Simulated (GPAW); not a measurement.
**Run report: SF₂, property calculation**

The run: property calculation of SF₂ (sulfur difluoride). Method and program: PBE/dzp, RKS, scalar-relativistic datasets (GPAW 26.7.0).

The geometry comes from this level: GFN2-xTB.

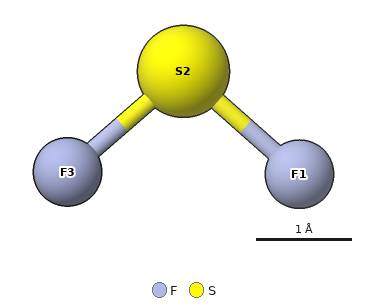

The structure (ball-and-stick view, seen on its broad side; atoms are numbered from 1 in the order of the input). Bond lengths as drawn: F–S 1.63 Å.

**Input file (run.py)**
```python
import numpy as np
from ase.io.zmatrix import parse_zmatrix
from ase.units import Debye
from gpaw import GPAW

zmat = """
F
S 1 r2
F 2 r3 1 a3
"""
values = dict(r2=1.632318, r3=1.632139, a3=97.16102)
atoms = parse_zmatrix(zmat, defs=values)
atoms.center(vacuum=4.5)

calc = GPAW(mode="lcao", basis="dzp", h=0.18, xc="PBE", maxiter=150, txt="-")
atoms.calc = calc

energy = atoms.get_potential_energy()
print(f"Energy = {energy:.5f} eV")
forces = atoms.get_forces()
print("Forces (eV/Ang)")
for symbol, f in zip(atoms.symbols, forces):
    print(f'{symbol:2} {f[0]:9.4f} {f[1]:9.4f} {f[2]:9.4f}')
dipole = atoms.get_dipole_moment() / Debye
print(f"Dipole: {np.linalg.norm(dipole):.3f} D")
homo, lumo = calc.get_homo_lumo()
print(f"HOMO: {homo:.3f} eV")
print(f"LUMO = {lumo:.3f} eV")
print(f"Gap: {lumo - homo:.3f} eV")
```

Run as:
```bash
python run.py > run.log
```

**The program's output**
```
__  _  _
 | _ |_)|_||  |
 |__||  | ||/\| - 26.7.0

units:  Angstrom and eV
cores:  1
OpenMP: False

Versions:
  Python: 3.12.14
  ASE:    3.29.0
  Numpy:  2.5.5
  Scipy:  1.18.1
  Libxc:  7.0.0

Input parameters:
  mode=LCAO(),
  basis={'default': 'dzp'},
  h=0.18,
  maxiter=150,
  xc=XC(name='PBE')
        .--------------------------.
       /|                          |
      / |                          |
     /  |                          |
    /   |                          |
   /    |                          |
  /     |                          |
 *      |                          |
 |      |            F             |
 |      |                          |
 |      |      F   S               |
 |      .--------------------------.
 |     /                          /
 |    /                          /
 |   /                          /
 |  /                          /
 | /                          /
 |/                          /
 *--------------------------*

Atoms  # Å, Bohr magnetons
|   | symbol |        x |        y |        z |    initial magnetic moments |
|---|--------|----------|----------|----------|-----------------------------|
| 0 |      F | 4.500000 | 4.500000 | 4.500000 | ( 0.0000,  0.0000,  0.0000) |
| 1 |      S | 6.132318 | 4.500000 | 4.500000 | ( 0.0000,  0.0000,  0.0000) |
| 2 |      F | 6.335778 | 6.119408 | 4.500000 | ( 0.0000,  0.0000,  0.0000) |

Unit cell  # Å
| periodic |         x |         y |        z |   lengths |    angles |
|----------|-----------|-----------|----------|-----------|-----------|
|       no | 10.835778 |  0.000000 | 0.000000 | 10.835778 | 90.000000 |
|       no |  0.000000 | 10.619408 | 0.000000 | 10.619408 | 90.000000 |
|       no |  0.000000 |  0.000000 | 9.000000 |  9.000000 | 90.000000 |

Number of symmetries: 2
Symmetry operations  # r_c * U_cc + t_c -> r_c
|   | kind |            matrix            |
|---|------|------------------------------|
| 0 |  E   |  1, 0, 0,  0, 1, 0,  0, 0, 1 |
| 1 |  σ   |  1, 0, 0,  0, 1, 0,  0, 0,-1 |

BZ-sampling:
  Number of BZ points: 1
  Number of IBZ points: 1

  Monkhorst-Pack size: [1, 1, 1]
  Monkhorst-Pack shift: [0, 0, 0]

K-points  # in reciprocal-cell coordinates
|   |                                coordinates |     weight |
|---|--------------------------------------------|------------|
| 0 | (  0.00000000,   0.00000000,   0.00000000) | 1.00000000 |

basis functions: 39
Spin-components: 1 (collinear spins)
Bands:           12
Projectors:      15
Spin-degeneracy: 2
Datatype:        <class 'float'>

  Storage: CPU
  Wave functions: 3_744 bytes (3_744 per core)

Parallelization:
  kpt:    1
  domain: 1
  band:   1

Density:
  Valence electrons: 20.0
  Components: 1
  Grid points: [60 60 52]
  Charge: 0.0  # |e|

Potential:
  Grid points: [60 60 52]

species:
  F:
    name:    Fluorine
    Z:       9.0
    valence: 7
    core:    2
    charge:  0.0  # [|e|]
    file:    F.PBE.gz
    compensation charges:
      type: gauss
      rc: 0.20  # [Å]
      lmax: 2
    cutoffs:
      filter: 1.14  # [Å]
      core: 0.74  # [Å]
    projectors
    | kind |    occ | energy [eV] | rcut [Å] |
    |------|--------|-------------|----------|
    |   2s |  2.000 |     -29.898 |    0.635 |
    |   2p |  5.000 |     -11.110 |    0.635 |
    |    s |        |      -2.687 |    0.635 |
    |    p |        |      16.102 |    0.635 |
    |    d |        |       0.000 |    0.635 |

    LCAO basis set for F:
      Name: dzp
      File: F.dzp.basis.gz
      Number of radial functions: 5
      Number of spherical harmonics: 13
        l=0, rc=3.8594 Bohr: 2s-sz confined orbital
        l=1, rc=4.8750 Bohr: 2p-sz confined orbital
        l=0, rc=2.0156 Bohr: 2s-dz split-valence wave
        l=1, rc=2.6094 Bohr: 2p-dz split-valence wave
        l=2, rc=4.8750 Bohr: d-type Gaussian polarization
      Number of RI-basis functions 0

  S:
    name:    Sulfur
    Z:       16.0
    valence: 6
    core:    10
    charge:  0.0  # [|e|]
    file:    S.PBE.gz
    compensation charges:
      type: gauss
      rc: 0.24  # [Å]
      lmax: 2
    cutoffs:
      filter: 1.77  # [Å]
      core: 1.66  # [Å]
    projectors
    | kind |    occ | energy [eV] | rcut [Å] |
    |------|--------|-------------|----------|
    |   3s |  2.000 |     -17.254 |    0.974 |
    |   3p |  4.000 |      -7.008 |    0.979 |
    |    s |        |       9.957 |    0.974 |
    |    p |        |      20.203 |    0.979 |
    |    d |        |       0.000 |    0.900 |

    LCAO basis set for S:
      Name: dzp
      File: S.dzp.basis.gz
      Number of radial functions: 5
      Number of spherical harmonics: 13
        l=0, rc=5.5156 Bohr: 3s-sz confined orbital
        l=1, rc=6.9375 Bohr: 3p-sz confined orbital
        l=0, rc=3.0469 Bohr: 3s-dz split-valence wave
        l=1, rc=3.9375 Bohr: 3p-dz split-valence wave
        l=2, rc=6.9375 Bohr: d-type Gaussian polarization
      Number of RI-basis functions 0

Reference energy: -16285.781468  # eV

eigensolver:
  <gpaw.new.lcao.eigensolver.LCAOEigensolver object at 0x7fb65a58b290>
density mixing:
  MSR1-Mixer
  Pratt-step length: 0.05
  Maximum mixing coefficient: 0.75
  Old densities: 10
  SVD Regularization: 0.005
  Good broyden scale: 1.0
  Trust region scale: 1.0
  Backstep threshold: 4.0
  History deletion threshold: 6.0
  Fourier metric: weight=20.0, sigma=0.015

occupation numbers:
  # Zero width

FastPoissonSolver using
    Stencil: 6*3+1=19 point O(h^6) finite-difference Laplacian
    FFT axes: []
    FST axes: [np.int64(2), np.int64(0), np.int64(1)]

xc functional:
  name: PBE with 2 nearest neighbor stencil
interpolation: tri-quintic # 5. degree polynomial

        .--------------------------.
       /|                          |
      / |                          |
     /  |                          |
    /   |                          |
   /    |                          |
  /     |                          |
 *      |                          |
 |      |            F             |
 |      |                          |
 |      |      F   S               |
 |      .--------------------------.
 |     /                          /
 |    /                          /
 |   /                          /
 |  /                          /
 | /                          /
 |/                          /
 *--------------------------*

Atoms  # Å, Bohr magnetons
|   | symbol |        x |        y |        z |    initial magnetic moments |
|---|--------|----------|----------|----------|-----------------------------|
| 0 |      F | 4.500000 | 4.500000 | 4.500000 | ( 0.0000,  0.0000,  0.0000) |
| 1 |      S | 6.132318 | 4.500000 | 4.500000 | ( 0.0000,  0.0000,  0.0000) |
| 2 |      F | 6.335778 | 6.119408 | 4.500000 | ( 0.0000,  0.0000,  0.0000) |

Unit cell  # Å
| periodic |         x |         y |        z |   lengths |    angles |
|----------|-----------|-----------|----------|-----------|-----------|
|       no | 10.835778 |  0.000000 | 0.000000 | 10.835778 | 90.000000 |
|       no |  0.000000 | 10.619408 | 0.000000 | 10.619408 | 90.000000 |
|       no |  0.000000 |  0.000000 | 9.000000 |  9.000000 | 90.000000 |

Number of symmetries: 2
Symmetry operations  # r_c * U_cc + t_c -> r_c
|   | kind |            matrix            |
|---|------|------------------------------|
| 0 |  E   |  1, 0, 0,  0, 1, 0,  0, 0, 1 |
| 1 |  σ   |  1, 0, 0,  0, 1, 0,  0, 0,-1 |

BZ-sampling:
  Number of BZ points: 1
  Number of IBZ points: 1

  Monkhorst-Pack size: [1, 1, 1]
  Monkhorst-Pack shift: [0, 0, 0]

K-points  # in reciprocal-cell coordinates
|   |                                coordinates |     weight |
|---|--------------------------------------------|------------|
| 0 | (  0.00000000,   0.00000000,   0.00000000) | 1.00000000 |

basis functions: 39
Spin-components: 1 (collinear spins)
Bands:           12
Projectors:      15
Spin-degeneracy: 2
Datatype:        <class 'float'>

  Storage: CPU
  Wave functions: 3_744 bytes (3_744 per core)

Parallelization:
  kpt:    1
  domain: 1
  band:   1

Density:
  Valence electrons: 20.0
  Components: 1
  Grid points: [60 60 52]
  Charge: 0.0  # |e|

Potential:
  Grid points: [60 60 52]

species:
  F:
    name:    Fluorine
    Z:       9.0
    valence: 7
    core:    2
    charge:  0.0  # [|e|]
    file:    F.PBE.gz
    compensation charges:
      type: gauss
      rc: 0.20  # [Å]
      lmax: 2
    cutoffs:
      filter: 1.14  # [Å]
      core: 0.74  # [Å]
    projectors
    | kind |    occ | energy [eV] | rcut [Å] |
    |------|--------|-------------|----------|
    |   2s |  2.000 |     -29.898 |    0.635 |
    |   2p |  5.000 |     -11.110 |    0.635 |
    |    s |        |      -2.687 |    0.635 |
    |    p |        |      16.102 |    0.635 |
    |    d |        |       0.000 |    0.635 |

    LCAO basis set for F:
      Name: dzp
      File: F.dzp.basis.gz
      Number of radial functions: 5
      Number of spherical harmonics: 13
        l=0, rc=3.8594 Bohr: 2s-sz confined orbital
        l=1, rc=4.8750 Bohr: 2p-sz confined orbital
        l=0, rc=2.0156 Bohr: 2s-dz split-valence wave
        l=1, rc=2.6094 Bohr: 2p-dz split-valence wave
        l=2, rc=4.8750 Bohr: d-type Gaussian polarization
      Number of RI-basis functions 0

  S:
    name:    Sulfur
    Z:       16.0
    valence: 6
    core:    10
    charge:  0.0  # [|e|]
    file:    S.PBE.gz
    compensation charges:
      type: gauss
      rc: 0.24  # [Å]
      lmax: 2
    cutoffs:
      filter: 1.77  # [Å]
      core: 1.66  # [Å]
    projectors
    | kind |    occ | energy [eV] | rcut [Å] |
    |------|--------|-------------|----------|
    |   3s |  2.000 |     -17.254 |    0.974 |
    |   3p |  4.000 |      -7.008 |    0.979 |
    |    s |        |       9.957 |    0.974 |
    |    p |        |      20.203 |    0.979 |
    |    d |        |       0.000 |    0.900 |

    LCAO basis set for S:
      Name: dzp
      File: S.dzp.basis.gz
      Number of radial functions: 5
      Number of spherical harmonics: 13
        l=0, rc=5.5156 Bohr: 3s-sz confined orbital
        l=1, rc=6.9375 Bohr: 3p-sz confined orbital
        l=0, rc=3.0469 Bohr: 3s-dz split-valence wave
        l=1, rc=3.9375 Bohr: 3p-dz split-valence wave
        l=2, rc=6.9375 Bohr: d-type Gaussian polarization
      Number of RI-basis functions 0

Reference energy: -16285.781468  # eV

eigensolver:
  <gpaw.new.lcao.eigensolver.LCAOEigensolver object at 0x7fb65a5f1160>
density mixing:
  MSR1-Mixer
  Pratt-step length: 0.05
  Maximum mixing coefficient: 0.75
  Old densities: 10
  SVD Regularization: 0.005
  Good broyden scale: 1.0
  Trust region scale: 1.0
  Backstep threshold: 4.0
  History deletion threshold: 6.0
  Fourier metric: weight=20.0, sigma=0.015

occupation numbers:
  # Zero width

FastPoissonSolver using
    Stencil: 6*3+1=19 point O(h^6) finite-difference Laplacian
    FFT axes: []
    FST axes: [np.int64(2), np.int64(0), np.int64(1)]

xc functional:
  name: PBE with 2 nearest neighbor stencil
interpolation: tri-quintic # 5. degree polynomial

Initialization done in: 10.582 s

convergence criteria:
- Maximum [total energy] change in last 3 cyles: 0.0005 eV / valence electron
- Maximum integral of absolute [dens]ity change: 0.0001 electrons / valence electron
- Maximum integral of absolute [eigenst]ate change: 4e-08 eV^2 / valence electron
maximum number of iterations: 150

SCF iterations
|iter     |     time |      energy | eigst |  dens |
|---------|----------|-------------|-------|-------|
|iter:   1| 00:00:10 |  -10.121117 |      c|       |
|iter:   2| 00:00:12 |   -9.875739 |      c| -0.99 |
|iter:   3| 00:00:14 |   -8.878771 |      c| -1.02 |
|iter:   4| 00:00:15 |   -8.848371 |      c| -1.59 |
|iter:   5| 00:00:16 |   -8.844867 |      c| -2.13 |
|iter:   6| 00:00:18 |   -8.844703c|      c| -2.93 |
|iter:   7| 00:00:19 |   -8.844703c|      c| -3.37 |
|iter:   8| 00:00:20 |   -8.844703c|      c| -4.09c|

Converged in 8 steps
SCF loop duration: 9.963 s (1.245 s/step)
Energy contributions relative to reference atoms: (reference = -16285.781468)

Energy contributions:
  Kinetic:          19.505161
  Coulomb:         -15.640458
  Zero:              0.394501
  External:          0.000000
  Xc:              -13.103906
  Entropy:           0.000000
  Spinorbit:         0.000000
  ----------------------------
  Free energy:      -8.844703
  Extrapolated:     -8.844703

dipole moment: (0.179377, -0.203228, 0.000000)  # |e|*Ang

Fermi level: -4.009
Eigenvalues  # (at kpt = [0.000, 0.000, 0.000])
| band index |      eig [eV] | occ [0-2] |
|------------|---------------|-----------|
|          0 |       -30.969 |     2.000 |
|        ... |               |           |
|          2 |       -18.011 |     2.000 |
|          3 |       -13.302 |     2.000 |
|          4 |       -12.065 |     2.000 |
|          5 |       -11.337 |     2.000 |
|          6 |       -10.038 |     2.000 |
|          7 |        -9.898 |     2.000 |
|          8 |        -9.852 |     2.000 |
|          9 |        -5.400 |     2.000 |
|         10 |        -2.617 |     0.000 |
|         11 |        -1.540 |     0.000 |

Gap: 2.784 eV
Transition (v -> c):
  (s=0, k=0, n=9, [0.00, 0.00, 0.00]) -> (s=0, k=0, n=10, [0.00, 0.00, 0.00])
No difference between direct/indirect transitions
vacuum-level: 0.000  # V
Energy = -8.84470 eV

Forces  # eV/Ang
|        x |        y |       z |
|----------|----------|---------|
| -0.69673 | -0.17935 | 0.00000 |  # F    0
|  0.40243 | -0.50380 | 0.00000 |  # S    1
|  0.31703 |  0.70020 | 0.00000 |  # F    2

Force computation time: 0.245  # s
Forces (eV/Ang)
F    -0.6967   -0.1793    0.0000
S     0.4024   -0.5038    0.0000
F     0.3170    0.7002    0.0000
Dipole: 1.302 D
HOMO: -5.400 eV
LUMO = -2.617 eV
Gap: 2.784 eV
```

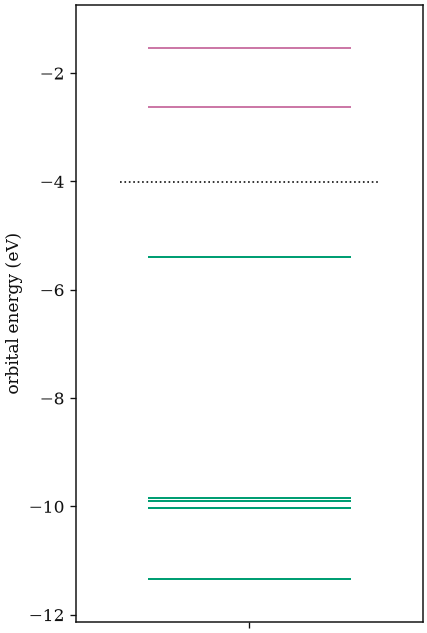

Orbital energies near the frontier; the dotted line parts filled from empty levels, and levels within 0.02 eV of each other stand side by side. Highest filled −5.40 eV, lowest empty −2.62 eV, 2.78 eV apart.

**Key numbers**

| quantity | value |
| --- | --- |
| outcome | converged |
| energy relative to the program's reference atoms | −8.8447 eV |
| basis functions | 39 |
| largest force | 0.769 eV/Å |
| HOMO | −5.40 eV |
| LUMO | −2.62 eV |
| dipole moment | 1.30 D |
| hardware | 1 thread of Intel Xeon @ 2.50GHz (Skylake/Cascade Lake), 189 GiB of memory available, shared host |
| wall time | 22 s |
| peak memory | 0.48 GiB |
